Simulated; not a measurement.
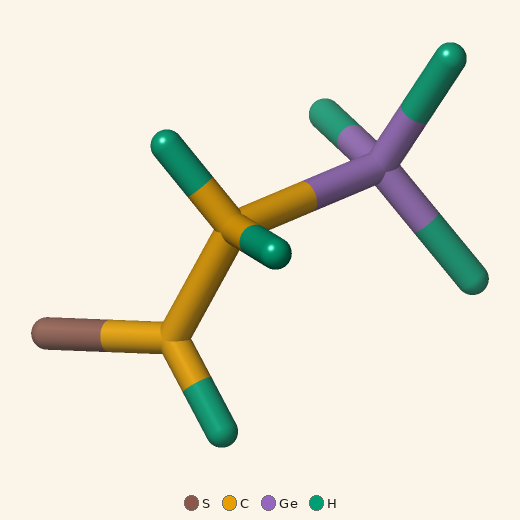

Computed geometry: PBE-D4/def2-SVP optimisation. No frequency run is at hand to confirm it as a minimum.

Give the structural formula.

SMILES: S=C[CH2][GeH3]

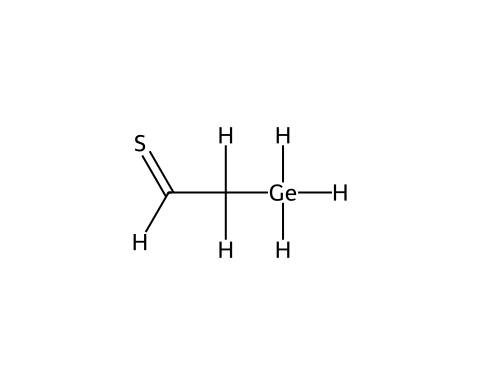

Cost: a run of the calculation behind this (10 atoms in its input) took 18 s (wall time) on 4 threads of Arm Neoverse N1. The host was shared, so the time is rough. The program was a development build.
